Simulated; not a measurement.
# BaO (model cell, started as zinc blende): phonons and vibrational spectra, part 2 of 3

Wanted: phonon frequencies of BaO (model cell, started as zinc blende) and what follows from them.

DFT PBEsol, scalar-relativistic, plane waves, PAW.

So far. Step 3 (Tight relaxation): The forces vanish by symmetry and the pressure is -0.008 GPa, within the tolerances set. The cell now holds 25.17 Å³/atom. The relaxed cell has a = 5.861 Å (conventional setting).

The structure was built from a prototype and need not be the compound's stable phase.

## (4) Modes at Γ

The zone centre comes first: it holds the modes that light can see, as far as symmetry allows. The response to a homogeneous field gives the Born charges and the dielectric tensor, and its change with displacement the Raman tensors.

input.yaml reads:

```yaml
crystal:
  lattice:
    - [0.0, 2.9307428702, 2.9307428702]
    - [2.9307428702, 0.0, 2.9307428702]
    - [2.9307428702, 2.9307428702, 0.0]
  atoms:
    - { symbol: Ba, position: [0.0, 0.0, 0.0] }
    - { symbol: O, position: [0.25, 0.25, 0.25] }
kpoints:
  mp_grid: { grid: [8, 8, 8] }
hamiltonian:
  xc: pbesol
scf:
  occupations: { method: fixed }
output:
  eigenvalues: true
phonons:
  method: dfpt
  dielectric: true
  rigid_motions: translations
  raman: true
```

On the command line:

```bash
dft run input.yaml --threads 4 --pin off --max-ram 7168MiB --backend cpu --events-out ev --progress --plain --runs-dir out
```

Numbers of over 12 decimals in the logs are rounded to 6 here.

The program printed:

```text
[...]
Crystal: 2 atoms, lattice volume = 50.346 Å³
Basis set: ecut = 420 eV, 941 PW (Γ), exchange–correlation on 60×60×60 points (8 copies of the dense FFT grid, shifted against one another)
Bands: 12, of which v1, the nominal top of the filled ones, is band 8 counted from 1 (7 counted from 0)
Symmetry: 24 space group operations
k-points: 95 of 512 (irreducible under 4 space group operations, time reversal used)
[...]
SCF iter   1: F=—  HF=-6425.962169 eV  |F-HF|=—  |Δ(HF+E_count)|=         —  Δρ=9.17e-3  dr2=3.72e-2  ethr=1.77e-3  ⟨swp⟩=4.1  Hψ=6832  notcnv=0  defer=158
[...]
SCF iter   8: F=-6425.956957 eV  HF=-6425.956957 eV  |F-HF|=9.09e-13  |Δ(HF+E_count)|=  1.86e-10  Δρ=2.69e-7  dr2=2.41e-11  ethr=1.00e-12  ⟨swp⟩=10.6  Hψ=9581  notcnv=0
SCF 1 converged in 8 iterations: F = -6425.956957 eV  dr2 = 2.41e-11
[...]
DFPT response loops at Γ: preconditioner auto → none (the input reference at scf.mixing.eps_inf says where Resta's filter doesn't serve); β = 0.50; Broyden in place of MSR1
── the response to a field inside a basis, on 8×8×8 k-points: an SCF that follows is theirs, and a resumed run solves both again ──
Bands: 9, of which v1, the nominal top of the filled ones, is band 8 counted from 1 (7 counted from 0)
k-points: 60 of 512 (irreducible under 6 space group operations, time reversal used)
[...]
Eigensolver: Dense (60 Hₖ)
SCF iter   1: F=—  HF=-6425.958701 eV  |F-HF|=—  |Δ(HF+E_count)|=         —  Δρ=3.59e-4  dr2=1.12e-5  ethr=1.00e-1
[...]
SCF iter   6: F=-6425.958704 eV  HF=-6425.958704 eV  |F-HF|=3.64e-12  |Δ(HF+E_count)|=  5.46e-11  Δρ=1.12e-7  dr2=3.24e-12  ethr=1.00e-12
SCF 1 converged in 6 iterations: F = -6425.958704 eV  dr2 = 3.24e-12
[...]
SCF converged after 8 iterations
Free energy (F): -6425.956957 eV
[...]
Internal energy: -6425.956957 eV  (E = F + TS)
E sigma→0 (E₀):  -6425.956957 eV
Fermi energy:    6.237318 eV
[...]
--- Band table (eV; the first three rows and the last of 95) ---
  k-point 0: bands = [... 4 lower, -3.7736, 4.9423, 4.9423, 4.9423, 8.5046, 13.2391, 13.2391, 13.8564]
  k-point 1: bands = [... 4 lower, -3.7805, 4.9681, 5.0172, 5.0172, 8.9721, 12.7732, 12.7732, 13.5412]
  k-point 2: bands = [... 4 lower, -3.8149, 5.1858, 5.1858, 5.1979, 9.8967, 12.4569, 12.4569, 13.0876]
  k-point 94: bands = [... 4 lower, -3.1441, 5.3740, 5.6626, 6.1217, 10.4464, 10.7034, 13.4949, 14.4424]
--- Phonons (Γ-DFPT): 2 representative perturbations + reference, on 95 of 512 k-points (Σ response iterations 7) ---
  k mesh reduced under 4 symmetry operations, with k and −k counted as one. Each operation leaves every solved perturbation unchanged. A smaller set is not considered because the run solves the response to a homogeneous field
  ASR residual: 4.116e-4 → 0.000e0 eV/Å²; symmetrization residual: 1.445e-7 eV/Å²
  ASR residual per site (eV/Å²): 8.37e-5 4.12e-4
  Γ frequencies (cm⁻¹): 0.00 0.00 0.00 269.10 269.10 269.10
  ε∞ (high-frequency dielectric tensor):
        3.881898     0.000000    -0.000000
       -0.000000     3.881898    -0.000000
       -0.000000    -0.000000     3.881898
  ε⁰ (static dielectric tensor: ions relaxed, cell fixed):
        9.500527     0.000000    -0.000000
        0.000000     9.500527    -0.000000
       -0.000000    -0.000000     9.500527
  ε⁰ − ε∞ (ionic part):
        5.618629     0.000000    -0.000000
        0.000000     5.618629    -0.000000
       -0.000000    -0.000000     5.618629
  softest optical mode at Γ: 269.10 cm⁻¹; the repairs (sum rule, projections) moved no ω² at Γ by more than (2.65 cm⁻¹)²
  Born effective charges Z* (e; rows j = field, columns β = displacement):
    site 0:
         2.44239   -0.00000   -0.00000
         0.00000    2.44239    0.00000
         0.00000    0.00000    2.44239
    site 1:
        -2.44239    0.00000    0.00000
        -0.00000   -2.44239   -0.00000
        -0.00000    0.00000   -2.44239
  Z* charge neutrality: 6.017e-6 e pre-enforcement
  k-mesh period / interband length: 33.2 Å / 1.28 Å = 25.88 at k = (0.0000, 0.0000, 0.0000), direct gap 3.562 eV — 14 or more, which is no proof of convergence
  Raman tensors (in the event stream and the table raman_tensors.tsv): an entry may err by 8.7e-3 Å², one of the second-order susceptibility by 8.7e-2 pm/V (basis, points and sum rule); their sum over the sites missed zero by 1.073e-4 Å² ahead of its enforcement
  optical modes at Γ without the LO–TO term, one row a degenerate level:
      ω (cm⁻¹)  modes    IR ((D/Å)²/amu)  static Raman (Å⁴/amu)  depolarisation
        269.10      3            28.8124               148.7792           0.750
  optical modes at Γ + LO–TO along q̂ = [1.0000, 0.0000, 0.0000]:
      ω (cm⁻¹)  modes    IR ((D/Å)²/amu)  static Raman (Å⁴/amu)  depolarisation
        269.10      2            19.2083                99.1861           0.750
        420.98      1             9.6041                32.6082           0.750
  optical modes at Γ + LO–TO along q̂ = [0.0000, 1.0000, 0.0000]:
      ω (cm⁻¹)  modes    IR ((D/Å)²/amu)  static Raman (Å⁴/amu)  depolarisation
        269.10      2            19.2083                99.1861           0.750
        420.98      1             9.6041                32.6082           0.750
  optical modes at Γ + LO–TO along q̂ = [0.0000, 0.0000, 1.0000]:
      ω (cm⁻¹)  modes    IR ((D/Å)²/amu)  static Raman (Å⁴/amu)  depolarisation
        269.10      2            19.2083                99.1861           0.750
        420.98      1             9.6041                32.6082           0.750
```

The job ended after 31 s (4 threads of AMD EPYC 9R14 (Zen 4), shared host; peak memory 0.73 GiB; 1.9 min of CPU time).

Numbers from this step:

```yaml
sum_rule_residual_before_enforcement: 4.12e-4 eV/Å²
miss_of_the_charge_sum_rule: 6.02e-6 e
point_group: -43m
highest_optical_mode_at_the_zone_centre_no_lo_to_term: 269.1 cm⁻¹
lowest_optical_zone_centre_mode: 269.1 cm⁻¹
mean_high_frequency_dielectric_constant: 3.882
largest_born_charge_third_of_the_trace: 2.442 e
mean_static_dielectric_constant: 9.501
top_of_the_zone_centre_spectrum_with_the_field: 421.0 cm⁻¹
```

Without the LO-TO term. Patterns of degenerate modes are one choice out of their space. The modes at Γ (shares of kinetic energy by element, %):

```
mode  frequency (cm⁻¹)  symmetry  Ba %  O %
   1               0.0  acoustic    90   10
   2               0.0  acoustic    90   10
   3               0.0  acoustic    90   10
   4             269.1        T2    10   90
   5             269.1        T2    10   90
   6             269.1        T2    10   90
```

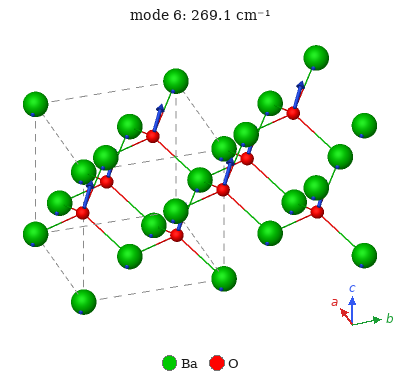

Displacement patterns of mode 6 at Γ; arrows are exaggerated. Bonds to atoms that aren't drawn are left out. 1×2×1 conventional cells are drawn. Some periodic images of atoms are drawn too.

Optical modes at the zone centre, without and with the macroscopic field of the longitudinal modes; each column is sorted by frequency, so a row need not hold one and the same mode. Modes with and without the field, by row:

```
rank among optical modes  no field (cm⁻¹)  q along (1, 0, 0) (cm⁻¹)
                       1            269.1                     269.1
                       2            269.1                     269.1
                       3            269.1                       421
```

Born charge (rows field, columns displacement) (e), principal values of the symmetric part by kind of site:

```
atom  atoms with these values    low  middle   high   mean
 Ba1                        1   2.44    2.44   2.44   2.44
  O2                        1  -2.44   -2.44  -2.44  -2.44
```

In full for Ba1:

```
2.44 0.00 0.00
0.00 2.44 0.00
0.00 0.00 2.44
```

High-frequency dielectric tensor:

```
3.88 0.00 0.00
0.00 3.88 0.00
0.00 0.00 3.88
```

Static dielectric tensor (ions relaxed, fixed cell):

```
9.50 0.00 0.00
0.00 9.50 0.00
0.00 0.00 9.50
```

Transverse modes. Infrared lines, with heights relative to the strongest:

```
position (cm⁻¹)  label  relative intensity
            269     T2                 100
```

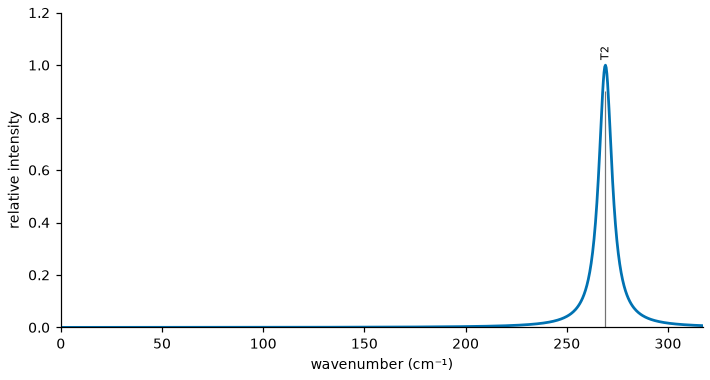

The infrared spectrum, broadened with Lorentzians of width 8 cm⁻¹; bars mark the lines.

Activity x (w_L - w)^4 (n + 1)/w, 532 nm, 300 K; modes without the macroscopic field alone. Raman lines, with heights relative to the strongest:

```
position (cm⁻¹)  label  relative intensity
            269     T2                 100
```

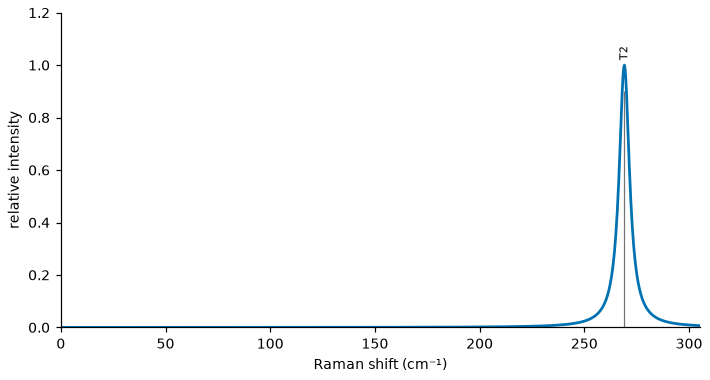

The Raman spectrum, broadened with Lorentzians of width 6 cm⁻¹; bars mark the lines.

Static second-order susceptibility (pm/V), twice the coefficient d of second-harmonic generation. Second order susceptibility, by row:

```
field along  xx  yy  zz     yz     xz     xy
          x   0   0   0  58.14      0      0
          y   0   0   0      0  58.14      0
          z   0   0   0      0      0  58.14
```

Before it was imposed, the acoustic sum rule was missed by 4.1e-4 eV/Å² and the charge sum rule by 6.0e-6 e. Small misses are needed for a sound result but don't prove that mesh and cutoff are converged. The lowest optical mode is real, 269 cm⁻¹.

## (5) Response at finite wavevector

Stability and thermal properties need the whole zone. Linear response on a 4×4×4 q mesh gives force constants as far as a supercell of that size would, and the tensors from the zone-centre run are typed in so that the long-range dipole term is interpolated apart.

input.yaml, the sections that differ from step 4:

```yaml
phonons:
  method: dfpt
  qmesh: [4, 4, 4]
  temperatures: { t_max: 1000, t_step: 50 }
  qpath:
    path:
      - [[0.0, 0.0, 0.0], [-0.5, -0.5, 0.0], [-0.375, -0.375, 0.25]]
      - [[-0.375, 0.0, 0.375], [0.0, 0.0, 0.0], [0.0, 0.0, 0.5], [-0.5, -0.25, 0.25], [-0.5, -0.5, 0.0]]
    npoints: 10
  non_analytic_term:
    high_frequency_dielectric_tensor: [[3.8819, 0.0, 0.0], [0.0, 3.8819, 0.0], [0.0, 0.0, 3.8819]]
    born_effective_charges:
      - { species: Ba, tensor: [[2.4424, 0.0, 0.0], [0.0, 2.4424, 0.0], [0.0, 0.0, 2.4424]] }
      - { species: O, tensor: [[-2.4424, 0.0, 0.0], [0.0, -2.4424, 0.0], [0.0, 0.0, -2.4424]] }
    source: "zone-centre run at this cell"
# crystal, kpoints, hamiltonian, scf, output: as in step 4
```

The program printed:

```text
Warning: phonons: the dynamical matrix that this run interpolates holds no multipole term above the dipole-dipole one, and a site of this crystal is no centre of inversion, so its interpolated transverse optical and acoustic branches and sound speeds can stay off near Gamma, and the density of states and the thermodynamics with them. What a run solves at a wave vector of phonons.qpoints, Gamma apart, where the deck admits one, is free of this, and under fd what a larger phonons.supercell samples
[...]
Crystal: 2 atoms, lattice volume = 50.346 Å³
Basis set: ecut = 420 eV, 941 PW (Γ), exchange–correlation on 60×60×60 points (8 copies of the dense FFT grid, shifted against one another)
Bands: 12, of which v1, the nominal top of the filled ones, is band 8 counted from 1 (7 counted from 0)
Symmetry: 24 space group operations
k-points: 29 of 512 (time reversal used)
[...]
SCF iter   1: F=—  HF=-6425.962163 eV  |F-HF|=—  |Δ(HF+E_count)|=         —  Δρ=9.12e-3  dr2=3.68e-2  ethr=1.77e-3  ⟨swp⟩=4.2  Hψ=2089  notcnv=0  defer=47
[...]
SCF iter   9: F=-6425.956957 eV  HF=-6425.956957 eV  |F-HF|=7.28e-12  |Δ(HF+E_count)|=  3.64e-11  Δρ=8.57e-8  dr2=5.28e-12  ethr=1.00e-12  ⟨swp⟩=9.8  Hψ=2760  notcnv=0
SCF 1 converged in 9 iterations: F = -6425.956957 eV  dr2 = 5.28e-12
[...]
NSCF: frozen V_eff on 29 k-points
[...]
DFPT response loops at q = (0, 0, 0) (fractional): preconditioner auto → none (the input reference at scf.mixing.eps_inf says where Resta's filter doesn't serve); β = 0.50; Broyden in place of MSR1
[...]
SCF converged after 9 iterations
Free energy (F): -6425.956957 eV
[...]
Internal energy: -6425.956957 eV  (E = F + TS)
E sigma→0 (E₀):  -6425.956957 eV
Fermi energy:    6.237321 eV
[...]
--- Band table (eV; the first three rows and the last of 29) ---
  k-point 0: bands = [... 4 lower, -3.7736, 4.9423, 4.9423, 4.9423, 8.5046, 13.2391, 13.2391, 13.8564]
  k-point 1: bands = [... 4 lower, -3.7805, 4.9681, 5.0172, 5.0172, 8.9721, 12.7732, 12.7732, 13.5412]
  k-point 2: bands = [... 4 lower, -3.8149, 5.1858, 5.1858, 5.1979, 9.8967, 12.4569, 12.4569, 13.0876]
  k-point 28: bands = [... 4 lower, -3.1441, 5.3740, 5.6626, 6.1217, 10.4464, 10.7034, 13.4949, 14.4424]
--- Phonons (Γ-DFPT): 2 representative perturbations + reference (Σ response iterations 7) ---
  ASR residual: 9.078e-5 → 0.000e0 eV/Å²; symmetrization residual: 3.028e-7 eV/Å²
  ASR residual per site (eV/Å²): 9.22e-7 9.08e-5
  Γ frequencies (cm⁻¹): 0.00 0.00 0.00 269.10 269.10 269.10
--- Phonons (arbitrary-q DFPT): 8 irreducible q on the 4×4×4 mesh ---
  q = [0.0000, 0.0000, 0.0000] (star 1, of the zone-centre solve; hermiticity 1.59e-7, symmetrization 4.91e-14): -0.00 -0.00 0.00 269.10 269.10 269.10
  q = [0.0000, 0.0000, 0.2500] (star 8, 2 solved perturbations on 288 of 512 k-point pairs; hermiticity 4.24e-8, symmetrization 9.09e-14): 29.72 29.72 94.69 261.53 261.53 403.53
[...]
q = [0.0000, 0.2500, 0.2500] (star 6, 4 solved perturbations in 528 linear systems a pass and spin channel, the states on 164 of 512 k-point pairs; hermiticity 1.11e-7, symmetrization 4.63e-14): 49.96 49.96 94.60 252.53 252.53 410.66
[...]
sum rule: each row above includes the acoustic sum rule's correction from the zone centre's row sums; it moved no ω² by more than (1.24 cm⁻¹)²
  mesh force constants: q→R imaginary residual 1.07e-18; ASR residual 9.078e-5 → 0.000e0 eV/Å²; symmetrization residual 4.441e-15 eV/Å²
  interpolated dispersion: 63 rows × 6 modes
  density of states and harmonic sums: on the 20×20×20 q-mesh, interpolated from the force constants of a 4×4×4 supercell (with the dipole–dipole term of supplied tensors)
  largest difference from the sums on the solved wave vectors: F 1.26e-2 eV, S 1.66e-5 and C_V 3.98e-6 eV/K
  zero-point energy: 0.071122 eV/cell   skipped modes (ω ≤ 0): 3   left out of the sums: 6.25e-5 of the cell's modes: C_V's classical limit lies that fraction below 3 k_B per atom; for a crystal, a wire or a layer, F and S can be off by more, and a phonons.interpolated_qmesh denser along its periods is the remedy for the sampling
```

Run time: 53 s. Hardware: 4 threads; peak memory 1.1 GiB.

Numbers from this step:

* sum-rule residual before enforcement: 9.08e-5 eV/Å²
* lowest frequency on the path: 0 cm⁻¹
* highest frequency on the path or at a solved wavevector: 421 cm⁻¹
* lowest mode on the q mesh (acoustic modes at Γ apart): 29.72 cm⁻¹

Frequencies (cm⁻¹) solved at each irreducible wavevector; negative means imaginary. Frequencies by wavevector, by row:

```
q in reciprocal lattice units  star  mode 1  mode 2  mode 3  mode 4  mode 5  mode 6
                        0 0 0     1       0       0       0   269.1   269.1   269.1
                     0 0 0.25     8    29.7    29.7    94.7   261.5   261.5   403.5
                     0 0 -0.5     4    43.3    43.3   151.8   253.4   253.4   376.2
                  0 0.25 0.25     6      50      50    94.6   252.5   252.5   410.7
                  0 0.25 -0.5    24    62.4    90.7   136.3   242.5   255.2     381
                 0 0.25 -0.25    12    46.8    90.8   123.1   252.3   263.4   380.4
                  0 -0.5 -0.5     3    77.8    77.8   146.2   230.2   230.2   394.6
              0.25 -0.5 -0.25     6    98.3    99.4   132.1   231.3   267.8   369.1
```

Interpolated from a 4×4×4 q mesh, with the LO-TO term (at Γ the limit along the path; where Γ stands inside the path, tables give the limit on arrival). The phonon branches at the labelled points (cm⁻¹):

```
    point  branch 1  branch 2  branch 3  branch 4  branch 5  branch 6
        Γ         0         0         0       269       269       421
        X        78        78       146       230       230       395
        U        66       112       136       238       250       379
jump to K        66       112       136       238       250       379
        Γ         0         0         0       269       269       421
        L        43        43       152       253       253       376
        W        98        99       132       231       268       369
        X        78        78       146       230       230       395
```

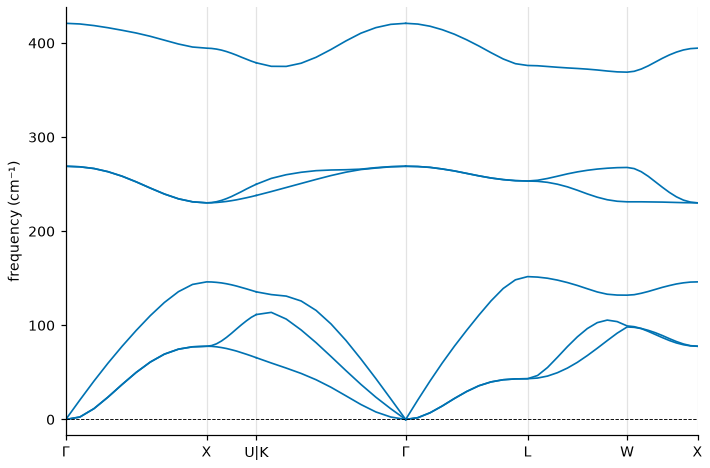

Phonon branches along the path.

The phonon density of states has structure finer than the step of the table below, so its rows give means over 25 cm⁻¹, whole bins alone (the curve runs from 2.5 to 422 cm⁻¹). Peaks (cm⁻¹: height): 72.5: 0.0339, 137.5: 0.0447, 262.5: 0.103, 377.5: 0.0461.

Tetrahedra on a 20×20×20 mesh, mean over bins of 5 cm-1. Interpolated from a 4×4×4 q mesh. Table of phonon density of states by wavenumber; means over each step:

```
wavenumber (cm⁻¹)  phonon density of states (1/cm⁻¹/cell)
               25                                 0.00733
               50                                  0.0286
               75                                  0.0311
              100                                  0.0205
              125                                  0.0215
              150                                  0.0103
              175                                       0
              200                                       0
              225                                 0.00953
              250                                  0.0559
              275                                  0.0146
              300                                       0
              325                                       0
              350                                       0
              375                                  0.0245
              400                                  0.0142
```

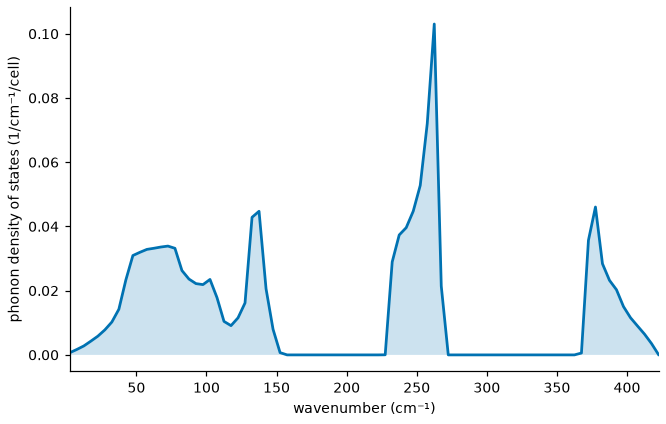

Phonon density of states, plotted against wavenumber.

The partial phonon density of states has structure finer than the step of the table below, so its rows give means over 25 cm⁻¹, whole bins alone (the curve runs from -10 to 443 cm⁻¹). Peaks (cm⁻¹: height): Ba 72.6: 0.0319, 135.2: 0.0431, 260.5: 0.00753; O 260.5: 0.0771, 377.2: 0.0420.

Phonopy on the run's constants, 17x17x17 mesh, Gaussian sigma 3.2 cm-1. Interpolated from a 4×4×4 q mesh. Table of partial phonon density of states by wavenumber; means over each step; values in 1/cm⁻¹/cell:

```
wavenumber (cm⁻¹)       Ba        O
               25  0.00673   8.3e-4
               50   0.0253  0.00312
               75   0.0277  0.00311
              100   0.0189  0.00151
              125   0.0206   5.3e-4
              150   0.0107   9.1e-5
              175   2.4e-7        0
              200        0        0
              225  0.00120  0.00864
              250  0.00549   0.0489
              275  0.00136   0.0144
              300        0        0
              325        0        0
              350        0   1.7e-5
              375   3.7e-4   0.0239
              400   7.2e-4   0.0134
              425   1.4e-4  0.00139
```

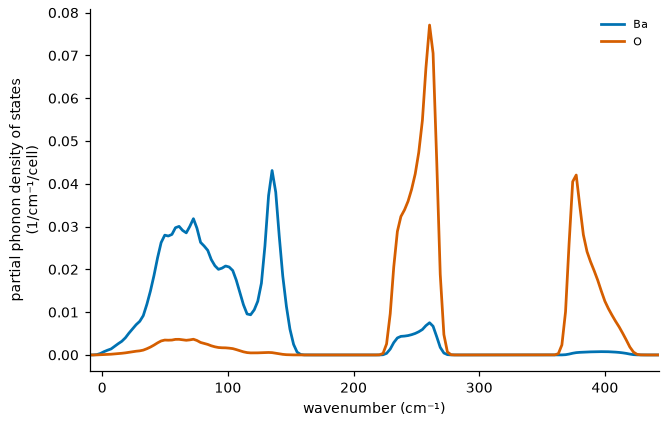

Partial phonon density of states against wavenumber.

(Continued in part 3 of 3.)

[Logs are printed without paths, hosts, clocks, repeated set-up lines and the standing remarks that a program may print on its own settings, such as how far it seeks lower states.]

[Hosts, paths, dates, database ids (printed as entryN), source tags and the programs' standing remarks are cut or masked in the printed files.]
